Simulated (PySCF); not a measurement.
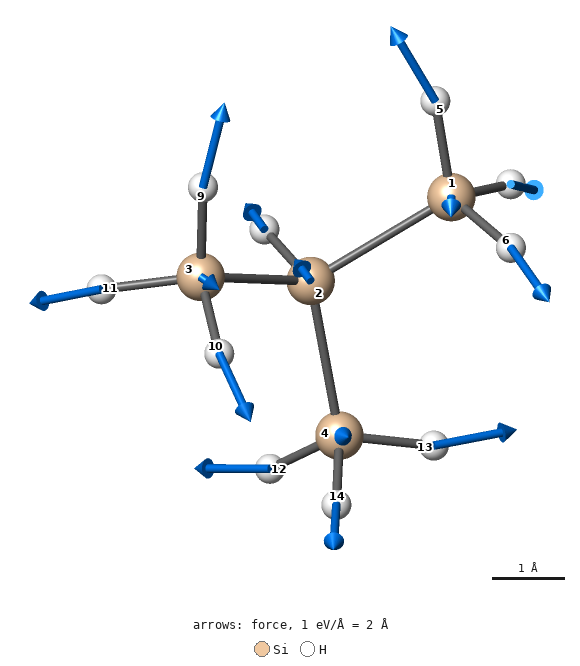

Starting geometry of Si₄H₁₀ with the computed forces as blue arrows. Style: ball-and-stick. Shown at a tilt.

The start comes from GFN2-xTB.

Computed with PBE0-D3(BJ)/def2-SVP geometry optimisation, gas phase in PySCF. 

### What follows when this structure is relaxed?

It isn't relaxed: the largest force vector, on an H atom, is 0.66 eV/Å. The final displacements have little in common with the starting forces (cosine between the two patterns −0.02). The largest move after the best rigid fit is that of an H atom, 0.65 Å. By element the largest moves are H 0.65 Å, Si 0.18 Å. Among the contacts that change: H–Si 1.465 → 1.495 Å, Si–Si 2.328 → 2.345 Å, H–Si 1.485 → 1.499 Å. Among the angles between lasting bonds that change: Si–Si–Si 113.9° → 109.1°, Si–Si–H 105.3° → 109.9°, Si–Si–H 105.7° → 109.9°. Among other motions, groups turn about Si–Si by about 30°, Si–Si by about 25°. After 12 geometry steps the energy has fallen by 19.6 kJ/mol.

Timing: the PBE0-D3(BJ)/def2-SVP geometry optimisation behind this (14 atoms in its input) took 74 s of wall time on one thread of AMD EPYC 9R45, with a peak memory of 0.52 GiB. The host was shared, so the time is rough.
